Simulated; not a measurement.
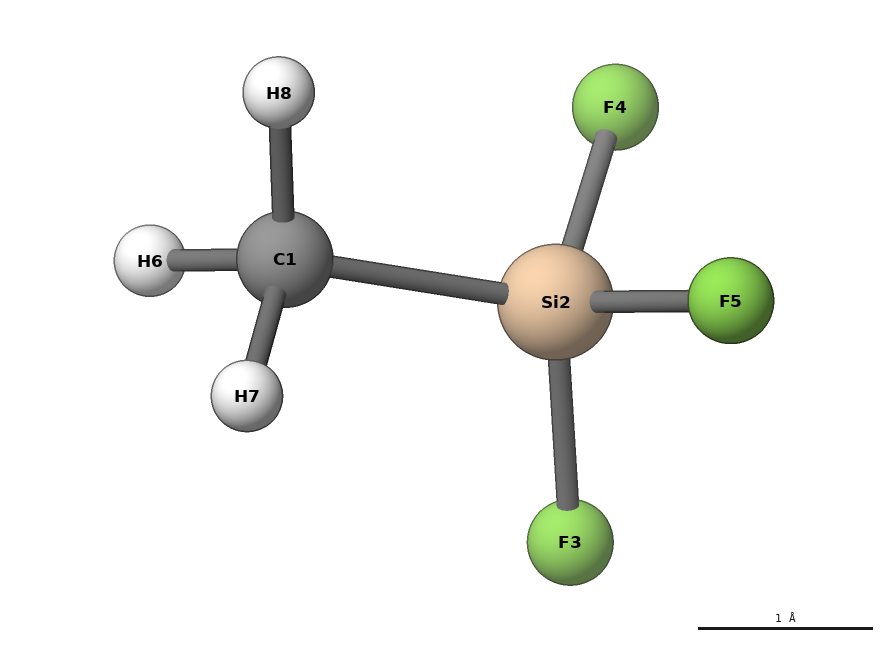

Source: calculation with the program.

Orthographic view with a scale bar. Geometry: moved along internal coordinates away from the minimum.

Reconstruct the coordinates (Å) as seen: x to the right, y up, z towards the viewer, origin at the mean of the atomic positions.

```xyz
8
CH3F3Si
C   -0.83   0.13   0.41
Si   0.73  -0.11  -0.31
F    0.81  -1.50  -1.06
F    1.07   1.01  -1.36
F    1.74  -0.10   0.64
H   -1.61   0.13  -0.36
H   -1.05  -0.65   1.13
H   -0.87   1.10   0.92
```

Run time: the PBE-D4/def2-TZVPP run behind this (8 atoms in its input) took 1.4 s of wall time on 4 threads (processor not recorded). The program was a development build.
